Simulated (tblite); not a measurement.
**Geometry relaxation of C$_{5}$H$_{9}$OSi (part 1 of 2)**

System: C$_{5}$H$_{9}$OSi, multiplicity 2.
Method: GFN2-xTB geometry optimisation, gas phase (tblite 0.8.0).

It belongs to a series of runs on one base structure; here: H removed from sp2 C.

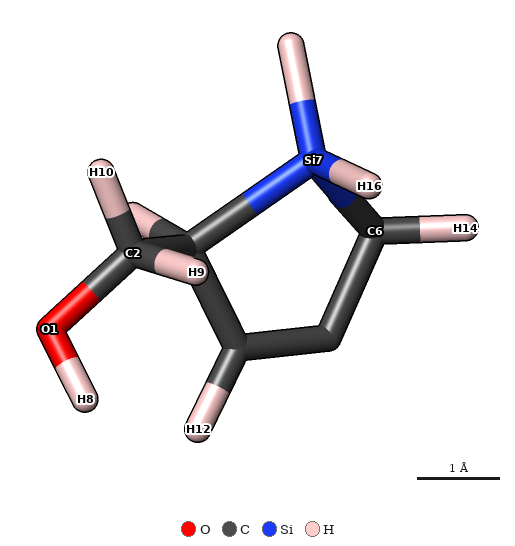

*The starting structure (stick view, seen at a tilt; atoms are numbered from 1 in the order of the input).*

The input:
```
{"job": {"kind": "relax", "xc": "GFN2-xTB", "basis": "xTB"}, "charge": 0, "multiplicity": 2}
O     -2.497000    -1.221100     0.251400
C     -1.753100    -0.062300     0.060400
C     -0.314000    -0.353400    -0.216100
C      0.401900    -1.092400     0.814700
C      1.616100    -0.737700     1.026100
C      2.206700     0.337800     0.253500
Si     0.645800     1.278200    -0.159700
H     -2.453000    -1.410200     1.235600
H     -1.821000     0.594900     0.960500
H     -2.174800     0.519600    -0.767300
H     -0.174300    -0.862700    -1.190600
H     -0.094700    -1.923700     1.389200
H      2.610900    -0.044900    -0.701800
H      2.947700     0.964300     0.789300
H      0.679400     1.941300    -1.446200
H      0.165500     2.081200     0.957100
```

The first line tells a small driver script what to run in tblite; the rest is the geometry in Å.

Hardware: 1 CPU thread, shared host.

Launch command:
```bash
OMP_NUM_THREADS=1 python <driver script> task.json out
```

Output:
```
step      E/eV     max force
  0    -569.50178    3.670
  1    -569.71122    2.037
  2    -569.76005    0.745
  3    -569.79460    0.642
  4    -569.86549    0.536
  5    -569.88821    0.439
  6    -569.91564    0.388
  7    -569.93516    0.335
  8    -569.95697    0.361
  9    -569.97431    0.266
 10    -569.98530    0.217
 11    -569.99143    0.188
 12    -569.99723    0.210
 13    -570.00383    0.215
 14    -570.01112    0.237
 15    -570.01835    0.237
 16    -570.02510    0.194
 17    -570.03140    0.218
 18    -570.03758    0.259
 19    -570.04354    0.241
 20    -570.04872    0.161
 21    -570.05307    0.168
 22    -570.05733    0.159
 23    -570.06227    0.196
 24    -570.06816    0.255
 25    -570.07442    0.259
 26    -570.07991    0.195
 27    -570.08413    0.141
 28    -570.08756    0.159
 29    -570.08984    0.318
 30    -570.09428    0.203
 31    -570.09835    0.201
 32    -570.10293    0.172
 33    -570.10582    0.161
 34    -570.11015    0.132
 35    -570.11377    0.172
 36    -570.11725    0.180
 37    -570.12046    0.165
 38    -570.12411    0.164
 39    -570.12739    0.168
 40    -570.12981    0.138
 41    -570.13199    0.241
 42    -570.13474    0.180
 43    -570.14113    0.144
 44    -570.14430    0.169
 45    -570.14698    0.172
 46    -570.14896    0.136
 47    -570.15162    0.158
 48    -570.15404    0.134
 49    -570.15644    0.176
 50    -570.15893    0.145
 51    -570.16153    0.198
 52    -570.16402    0.136
 53    -570.16598    0.102
 54    -570.16744    0.091
 55    -570.16910    0.098
 56    -570.17085    0.109
 57    -570.17214    0.102
 58    -570.17291    0.061
 59    -570.17349    0.057
 60    -570.17411    0.060
 61    -570.17471    0.054
 62    -570.17520    0.070
 63    -570.17560    0.049
 64    -570.17614    0.051
 65    -570.17654    0.040
 66    -570.17676    0.028
 67    -570.17687    0.027
 68    -570.17697    0.027
 69    -570.17710    0.028
 70    -570.17725    0.026
 71    -570.17739    0.040
 72    -570.17750    0.041
 73    -570.17758    0.032
 74    -570.17767    0.024
 75    -570.17779    0.030
 76    -570.17791    0.034
 77    -570.17802    0.035
 78    -570.17815    0.032
 79    -570.17832    0.027
 80    -570.17852    0.034
 81    -570.17870    0.036
 82    -570.17882    0.033
 83    -570.17895    0.030
 84    -570.17915    0.035
 85    -570.17943    0.045
 86    -570.17974    0.050
 87    -570.18003    0.051
 88    -570.18031    0.045
 89    -570.18062    0.038
 90    -570.18092    0.043
 91    -570.18113    0.031
 92    -570.18126    0.027
 93    -570.18138    0.032
 94    -570.18154    0.045
 95    -570.18180    0.049
 96    -570.18217    0.052
 97    -570.18244    0.045
 98    -570.18256    0.021
 99    -570.18262    0.018
100    -570.18266    0.014
101    -570.18271    0.011
102    -570.18275    0.014
103    -570.18278    0.015
104    -570.18281    0.014
105    -570.18284    0.011
106    -570.18287    0.012
107    -570.18290    0.012
108    -570.18293    0.010
```

Trajectory as extended XYZ (Å, eV, eV/Å), 30 of the 109 frames kept, from step=0 to step=108:
```
16
Properties=species:S:1:pos:R:3:forces:R:3 step=0 energy=-569.50178
O    -2.4970   -1.2211    0.2514   -0.7000  -0.5580   1.7550
C    -1.7531   -0.0623    0.0604   -0.3940   0.5250   0.4710
C    -0.3140   -0.3534   -0.2161   -0.2230   1.2300  -1.5740
C     0.4019   -1.0924    0.8147   -1.3290  -2.7560   2.0260
C     1.6161   -0.7377    1.0261    1.6020   0.0800   0.5210
C     2.2067    0.3378    0.2535    1.5110   0.4900  -0.0450
Si    0.6458    1.2782   -0.1597   -0.5080   0.7850  -0.6260
H    -2.4530   -1.4102    1.2356   -0.1240  -0.0540  -1.6390
H    -1.8210    0.5949    0.9605   -0.0450  -0.2620  -0.3610
H    -2.1748    0.5196   -0.7673   -0.1390  -0.2390  -0.0840
H    -0.1743   -0.8627   -1.1906   -0.3440   0.0310   0.3220
H    -0.0947   -1.9237    1.3892    0.4650   0.7790  -0.7700
H     2.6109   -0.0449   -0.7018    0.3480   0.1340   0.5390
H     2.9477    0.9643    0.7893   -0.1610  -0.6220  -0.3680
H     0.6794    1.9413   -1.4462    0.0020   0.2800  -0.2060
H     0.1655    2.0812    0.9571    0.0380   0.1560   0.0390
16
Properties=species:S:1:pos:R:3:forces:R:3 step=4 energy=-569.86549
O    -2.5607   -1.2142    0.2763   -0.1310  -0.0270   0.3190
C    -1.7874   -0.0609    0.0723    0.1900   0.0510   0.0550
C    -0.3147   -0.3137   -0.2241   -0.1790  -0.2850   0.0680
C     0.4267   -1.1331    0.8633   -0.5190  -0.1250  -0.0450
C     1.6584   -0.7500    1.0403    0.0160  -0.0020  -0.0790
C     2.2349    0.3437    0.2602    0.2930   0.2020   0.0190
Si    0.6444    1.3273   -0.1996    0.1090  -0.1430  -0.0260
H    -2.4590   -1.4497    1.2096   -0.0430  -0.1890  -0.3280
H    -1.8327    0.5899    0.9528   -0.2060   0.0670   0.0470
H    -2.2112    0.4889   -0.7737   -0.1370  -0.1210  -0.0060
H    -0.2160   -0.8673   -1.1771   -0.1100   0.1400   0.3320
H    -0.1019   -1.9409    1.3719    0.3200   0.2780  -0.2760
H     2.6746   -0.0397   -0.6640    0.2110  -0.0330   0.1140
H     2.9849    0.9324    0.7825    0.0450  -0.0890   0.0610
H     0.6807    1.9922   -1.4913    0.0220   0.1850  -0.0520
H     0.1716    2.1040    0.9568    0.1200   0.0900  -0.2030
16
Properties=species:S:1:pos:R:3:forces:R:3 step=7 energy=-569.93516
O    -2.6123   -1.1984    0.2913    0.0790   0.0160  -0.0700
C    -1.8029   -0.0625    0.0846   -0.2250   0.0610   0.1320
C    -0.3298   -0.3152   -0.1997   -0.1100   0.2460  -0.0310
C     0.4237   -1.1292    0.8638    0.1710   0.2490  -0.1260
C     1.6665   -0.7553    1.0299   -0.2280   0.0870  -0.1670
C     2.2606    0.3514    0.2673    0.0640  -0.1020  -0.0320
Si    0.6611    1.3346   -0.2277    0.0240  -0.2080  -0.0370
H    -2.4650   -1.5053    1.1892    0.0560  -0.1760   0.0350
H    -1.8654    0.5983    0.9567   -0.1670   0.1060   0.0480
H    -2.2493    0.4533   -0.7750    0.0840  -0.0170   0.0790
H    -0.2549   -0.8625   -1.1424    0.0180  -0.0920  -0.0560
H    -0.0838   -1.9449    1.3452    0.0730  -0.0950   0.0350
H     2.7436   -0.0416   -0.6302    0.0460  -0.0490  -0.0340
H     3.0242    0.9115    0.7960   -0.0740   0.0920   0.2170
H     0.6843    2.0449   -1.5220    0.0270  -0.1260   0.2990
H     0.1917    2.1296    0.9290    0.1630   0.0090  -0.2920
16
Properties=species:S:1:pos:R:3:forces:R:3 step=11 energy=-569.99143
O    -2.6367   -1.1948    0.3032    0.0410  -0.0780   0.0050
C    -1.8398   -0.0512    0.1129    0.0250   0.0160  -0.0400
C    -0.3636   -0.2914   -0.1919    0.0320  -0.1080   0.0110
C     0.4164   -1.1037    0.8485   -0.0100  -0.0930   0.0580
C     1.6594   -0.7437    1.0005    0.1080  -0.0820   0.0690
C     2.2930    0.3490    0.2656   -0.0400   0.0050  -0.0320
Si    0.6830    1.3084   -0.2512    0.0340   0.0330   0.0310
H    -2.4558   -1.5760    1.1687    0.1210  -0.0160  -0.0220
H    -1.9238    0.6264    0.9724   -0.0750   0.0030   0.0190
H    -2.2696    0.4340   -0.7655   -0.1000   0.1590   0.0120
H    -0.2868   -0.8681   -1.1212   -0.1350   0.0380  -0.0460
H    -0.0493   -1.9514    1.3235   -0.0210   0.0120   0.0070
H     2.8052   -0.0515   -0.6121    0.0660   0.0340   0.0020
H     3.0281    0.9103    0.8425   -0.1830   0.0250   0.0160
H     0.6946    2.0595   -1.4975    0.0690  -0.0460  -0.1300
H     0.2381    2.1531    0.8576    0.0670   0.0980   0.0400
16
Properties=species:S:1:pos:R:3:forces:R:3 step=15 energy=-570.01835
O    -2.6287   -1.2094    0.3040    0.0360   0.0910  -0.0160
C    -1.8572   -0.0412    0.1196    0.0420  -0.0190   0.0500
C    -0.3736   -0.2922   -0.1866   -0.0470   0.0990   0.0430
C     0.4234   -1.1114    0.8517   -0.0690   0.0030  -0.1240
C     1.6726   -0.7609    0.9964   -0.1750  -0.0420  -0.1540
C     2.2947    0.3386    0.2595   -0.0130  -0.0350   0.0900
Si    0.6936    1.3028   -0.2592   -0.1270  -0.0110  -0.0720
H    -2.4107   -1.6120    1.1533    0.1030   0.0620  -0.1000
H    -1.9703    0.6349    0.9825    0.0830  -0.1260  -0.0050
H    -2.3007    0.4673   -0.7485    0.0500  -0.1160   0.1190
H    -0.3382   -0.8625   -1.1271    0.0080   0.0570   0.1180
H    -0.0439   -1.9591    1.3235   -0.0270  -0.0050   0.0380
H     2.8504   -0.0438   -0.6019   -0.0040   0.0710   0.1010
H     2.9755    0.9234    0.8728    0.0260   0.0460  -0.0100
H     0.7224    2.0424   -1.5168    0.0610  -0.0860  -0.0760
H     0.2832    2.1922    0.8327    0.0540   0.0110  -0.0020
16
Properties=species:S:1:pos:R:3:forces:R:3 step=19 energy=-570.04354
O    -2.6202   -1.2105    0.3013   -0.0700  -0.0670   0.0280
C    -1.8687   -0.0342    0.1393   -0.0710   0.0300   0.0360
C    -0.3957   -0.2743   -0.1739   -0.0010  -0.0240  -0.0440
C     0.4048   -1.1213    0.8318   -0.0290   0.0150   0.0860
C     1.6577   -0.7871    0.9597    0.0690   0.0260   0.0300
C     2.2885    0.3304    0.2698   -0.0660   0.1190  -0.0370
Si    0.6861    1.2991   -0.2811    0.1160   0.0650   0.0110
H    -2.3381   -1.6402    1.1152    0.0430  -0.0670  -0.0060
H    -1.9964    0.6212    1.0066    0.1080   0.0340   0.2130
H    -2.3235    0.4767   -0.7119   -0.0110   0.0390  -0.0980
H    -0.3879   -0.8439   -1.1096    0.0740   0.0000  -0.0970
H    -0.0462   -1.9663    1.3265   -0.0950   0.0030  -0.0810
H     2.8972   -0.0193   -0.5665   -0.0390   0.0330   0.0160
H     2.9270    0.9425    0.9052   -0.0140  -0.0830   0.0640
H     0.7648    2.0032   -1.5572    0.0030  -0.0910  -0.0580
H     0.3428    2.2328    0.8009   -0.0160  -0.0320  -0.0630
16
Properties=species:S:1:pos:R:3:forces:R:3 step=22 energy=-570.05733
O    -2.6190   -1.2169    0.3031    0.0290   0.0760   0.1370
C    -1.8825   -0.0261    0.1563    0.0930   0.0040  -0.0140
C    -0.4082   -0.2625   -0.1738    0.0340  -0.0720   0.0130
C     0.3917   -1.1228    0.8287    0.0070   0.0570   0.0050
C     1.6499   -0.7990    0.9399   -0.0480   0.0600   0.0870
C     2.2741    0.3389    0.2737    0.0880  -0.0530   0.0420
Si    0.6913    1.3041   -0.2936   -0.0220  -0.0780  -0.0290
H    -2.2857   -1.6615    1.0907   -0.0400  -0.1000  -0.0550
H    -1.9898    0.6113    1.0491    0.0280  -0.0740  -0.0620
H    -2.3340    0.4879   -0.6980   -0.0530   0.0640   0.0970
H    -0.4021   -0.8311   -1.1136    0.0360   0.0490  -0.0210
H    -0.0654   -1.9705    1.3191   -0.0260   0.0750  -0.1250
H     2.9123    0.0032   -0.5440   -0.0290   0.0270  -0.0550
H     2.8940    0.9440    0.9335   -0.0040  -0.0680   0.0840
H     0.7917    1.9587   -1.5905   -0.0120  -0.0270  -0.0940
H     0.3741    2.2513    0.7755   -0.0810   0.0600  -0.0100
16
Properties=species:S:1:pos:R:3:forces:R:3 step=26 energy=-570.07991
O    -2.6233   -1.2062    0.3368   -0.0230  -0.0430  -0.0560
C    -1.8831   -0.0178    0.1837    0.0140  -0.0600   0.0310
C    -0.4177   -0.2509   -0.1774    0.0200   0.1240  -0.0960
C     0.3729   -1.1075    0.8212    0.0140  -0.0670  -0.1200
C     1.6326   -0.7985    0.9367    0.0420  -0.0420   0.0450
C     2.2718    0.3420    0.2937   -0.0400  -0.0050   0.0600
Si    0.6978    1.3024   -0.3229    0.0080   0.1020   0.0030
H    -2.2220   -1.7274    1.0425   -0.0100   0.0280  -0.0390
H    -1.9655    0.5837    1.1012    0.0480   0.0790  -0.0610
H    -2.3637    0.5148   -0.6467    0.0030   0.0190   0.1940
H    -0.4106   -0.8030   -1.1258   -0.0410  -0.0410  -0.0130
H    -0.1038   -1.9616    1.2719    0.0180  -0.0340   0.0530
H     2.9307    0.0410   -0.5213   -0.0010  -0.0520   0.0590
H     2.8579    0.9233    1.0024    0.0570   0.0450  -0.0170
H     0.8243    1.8848   -1.6611   -0.0290  -0.0570   0.0790
H     0.3941    2.2898    0.7213   -0.0810   0.0040  -0.1250
16
Properties=species:S:1:pos:R:3:forces:R:3 step=30 energy=-570.09428
O    -2.6199   -1.2074    0.3490    0.1040  -0.0100   0.0030
C    -1.8782   -0.0188    0.2104   -0.0140   0.0990   0.0140
C    -0.4215   -0.2309   -0.1946   -0.0220  -0.1900   0.0670
C     0.3635   -1.1128    0.7909    0.0330  -0.0440   0.0340
C     1.6207   -0.8079    0.9389   -0.0290   0.0390  -0.0450
C     2.2636    0.3433    0.3205    0.0230   0.0530   0.0000
Si    0.7049    1.3111   -0.3406    0.0490  -0.1340   0.0310
H    -2.1724   -1.7671    0.9964   -0.0630   0.0390  -0.0520
H    -1.9371    0.5766    1.1312    0.0730  -0.0230   0.1350
H    -2.3878    0.5465   -0.5710   -0.0530   0.0470  -0.0960
H    -0.4290   -0.7873   -1.1402   -0.0610   0.0200  -0.0600
H    -0.1261   -1.9589    1.2484    0.0500  -0.0140  -0.0360
H     2.9403    0.0587   -0.4885   -0.0110  -0.0560   0.1140
H     2.8339    0.9214    1.0473    0.0220   0.0150  -0.0530
H     0.8460    1.8153   -1.7011    0.0050   0.0470  -0.0320
H     0.3914    2.3272    0.6591   -0.1060   0.1120  -0.0240
16
Properties=species:S:1:pos:R:3:forces:R:3 step=34 energy=-570.11015
O    -2.6102   -1.1999    0.3520   -0.0850   0.0880  -0.0160
C    -1.8726   -0.0053    0.2374    0.0320  -0.0140  -0.0120
C    -0.4266   -0.2372   -0.2051    0.0010   0.0920  -0.0270
C     0.3624   -1.1270    0.7658   -0.0250   0.0260   0.0450
C     1.6108   -0.8058    0.9425    0.0040   0.0110   0.0800
C     2.2625    0.3532    0.3490   -0.0100  -0.0300  -0.0090
Si    0.7140    1.3023   -0.3514   -0.0940   0.0690  -0.0500
H    -2.1511   -1.7976    0.9521    0.0240   0.0360   0.0260
H    -1.8910    0.5664    1.1802    0.0110  -0.1310   0.0050
H    -2.4148    0.5789   -0.5147    0.1240   0.0120   0.0180
H    -0.4607   -0.7743   -1.1630   -0.0590   0.0040   0.0330
H    -0.1296   -1.9702    1.2200    0.0480  -0.1190  -0.0240
H     2.9520    0.0520   -0.4370    0.0620  -0.0230  -0.0710
H     2.8356    0.9252    1.0763   -0.0510   0.0490   0.0330
H     0.8591    1.7713   -1.7311    0.0310   0.0020   0.0620
H     0.3524    2.3768    0.5832   -0.0130  -0.0700  -0.0920
16
Properties=species:S:1:pos:R:3:forces:R:3 step=37 energy=-570.12046
O    -2.6067   -1.1838    0.3575   -0.1290  -0.0270  -0.0390
C    -1.8599    0.0045    0.2573   -0.0380  -0.0600   0.0480
C    -0.4298   -0.2323   -0.2163    0.0080  -0.0810   0.0550
C     0.3554   -1.1338    0.7535    0.0230  -0.0080   0.0010
C     1.5977   -0.8016    0.9556    0.0030   0.0240   0.0200
C     2.2584    0.3560    0.3696   -0.0480   0.0390  -0.0310
Si    0.7052    1.3005   -0.3662    0.1610  -0.0190  -0.0330
H    -2.1279   -1.8078    0.9148    0.0010   0.0370   0.0160
H    -1.8481    0.5312    1.2234   -0.0140   0.0100   0.0080
H    -2.4128    0.6119   -0.4663    0.1080   0.0670   0.0400
H    -0.4919   -0.7601   -1.1772   -0.0070  -0.0350   0.0390
H    -0.1276   -1.9950    1.1920    0.0580   0.0060  -0.0760
H     2.9630    0.0483   -0.4072   -0.0450   0.0430   0.0360
H     2.8191    0.9368    1.1046   -0.1090  -0.0140  -0.0510
H     0.8784    1.7285   -1.7510    0.0440   0.0380  -0.0370
H     0.3201    2.4056    0.5119   -0.0140  -0.0210   0.0050
16
Properties=species:S:1:pos:R:3:forces:R:3 step=41 energy=-570.13199
O    -2.6205   -1.1713    0.3550    0.1620  -0.0330   0.0980
C    -1.8526    0.0068    0.2883    0.0350   0.0730   0.0090
C    -0.4331   -0.2399   -0.2174   -0.0120   0.0310  -0.0110
C     0.3550   -1.1466    0.7389    0.0550  -0.0360  -0.0350
C     1.5855   -0.7948    0.9723    0.0300  -0.0330  -0.0470
C     2.2421    0.3641    0.3857    0.0070   0.0150   0.0440
Si    0.7170    1.2913   -0.3900   -0.1530   0.0110  -0.0610
H    -2.1061   -1.8063    0.8743   -0.2190   0.0340  -0.0950
H    -1.8100    0.4911    1.2754   -0.0380   0.0200   0.0130
H    -2.3832    0.6684   -0.4023   -0.0030   0.0080   0.0430
H    -0.5332   -0.7553   -1.1816    0.0530  -0.0770   0.0470
H    -0.1097   -2.0290    1.1482   -0.0240  -0.0310  -0.0110
H     2.9687    0.0537   -0.3671   -0.0100   0.0420   0.0060
H     2.7700    0.9574    1.1276    0.0280   0.0680   0.0430
H     0.9159    1.6889   -1.7815    0.0420   0.0080  -0.0300
H     0.2866    2.4304    0.4304    0.0470  -0.1000  -0.0130
16
Properties=species:S:1:pos:R:3:forces:R:3 step=45 energy=-570.14698
O    -2.6329   -1.1402    0.3610   -0.0860   0.1230  -0.0850
C    -1.8352    0.0200    0.3351    0.0350   0.0130  -0.0060
C    -0.4360   -0.2466   -0.2170    0.0320  -0.0340  -0.0260
C     0.3684   -1.1689    0.7106   -0.0110   0.0050   0.0460
C     1.5829   -0.7907    0.9793    0.0270  -0.0110  -0.0370
C     2.2266    0.3855    0.4170   -0.0100   0.0280  -0.0240
Si    0.7090    1.2768   -0.4412    0.0720  -0.0130   0.0100
H    -2.1377   -1.8274    0.8186   -0.0210  -0.0390   0.0450
H    -1.7744    0.4586    1.3434    0.0680  -0.0100  -0.0200
H    -2.3532    0.7334   -0.3129   -0.0520  -0.0530   0.0240
H    -0.5634   -0.7777   -1.1676   -0.0550  -0.0230  -0.0320
H    -0.0909   -2.0729    1.0788    0.0120  -0.0080   0.0130
H     2.9754    0.0772   -0.3138    0.0380   0.0780  -0.0200
H     2.7297    0.9927    1.1677   -0.0530   0.0320  -0.0030
H     0.9700    1.6560   -1.8345   -0.0120  -0.0820   0.0810
H     0.2542    2.4331    0.3315    0.0140  -0.0060   0.0340
16
Properties=species:S:1:pos:R:3:forces:R:3 step=48 energy=-570.15404
O    -2.6409   -1.1112    0.3498   -0.0220  -0.0610   0.0260
C    -1.8159    0.0291    0.3514   -0.0550  -0.0430  -0.0270
C    -0.4297   -0.2586   -0.2229   -0.0500  -0.0350   0.0180
C     0.3743   -1.1830    0.7074    0.0450   0.0440  -0.0640
C     1.5855   -0.7924    0.9785   -0.0330   0.0240  -0.0270
C     2.2123    0.3993    0.4248    0.0560  -0.0430  -0.0020
Si    0.7075    1.2672   -0.4579    0.0120  -0.0950   0.0940
H    -2.1624   -1.8200    0.7993   -0.0970   0.0490  -0.0250
H    -1.7397    0.4339    1.3721    0.0930   0.0200  -0.0320
H    -2.3341    0.7643   -0.2707    0.0020   0.0060   0.0120
H    -0.5843   -0.7940   -1.1679   -0.0170   0.0010  -0.0010
H    -0.0790   -2.0995    1.0550    0.0350   0.0510   0.0230
H     2.9744    0.1037   -0.2979    0.0620   0.0840   0.0190
H     2.6891    1.0239    1.1783   -0.0160  -0.0220   0.0130
H     0.9970    1.6219   -1.8430   -0.0070  -0.0270  -0.0680
H     0.2385    2.4242    0.2998   -0.0090   0.0460   0.0420
16
Properties=species:S:1:pos:R:3:forces:R:3 step=52 energy=-570.16402
O    -2.6703   -1.0814    0.3435   -0.0060  -0.0280   0.0840
C    -1.8072    0.0292    0.3680   -0.0040  -0.0030   0.0120
C    -0.4342   -0.2756   -0.2301   -0.0090   0.0180  -0.0400
C     0.3878   -1.1909    0.6888   -0.0350  -0.0450  -0.0130
C     1.5939   -0.7917    0.9669    0.0690  -0.0070  -0.0230
C     2.2148    0.4118    0.4351   -0.0030   0.0520  -0.0140
Si    0.7085    1.2461   -0.4684   -0.0590   0.0960  -0.0760
H    -2.2268   -1.8205    0.7766   -0.0270   0.0270   0.0100
H    -1.6836    0.4174    1.3916   -0.0360  -0.0810  -0.0010
H    -2.3238    0.7918   -0.2188    0.0490   0.0620  -0.0560
H    -0.6103   -0.8190   -1.1656    0.0070   0.0300  -0.0430
H    -0.0571   -2.1131    1.0306    0.0280   0.0210   0.0420
H     3.0022    0.1615   -0.2763    0.0530  -0.0130   0.0540
H     2.6492    1.0501    1.2026    0.0010  -0.0550   0.0390
H     1.0210    1.5769   -1.8617   -0.0480  -0.0370   0.0530
H     0.2283    2.4163    0.2733    0.0190  -0.0370  -0.0280
```

Time and hardware: the GFN2-xTB geometry optimisation behind this (16 atoms in its input) needed 0.74 s of wall time on one thread of Arm Neoverse V1, with a peak memory of 0.17 GiB. The machine was shared with other jobs.
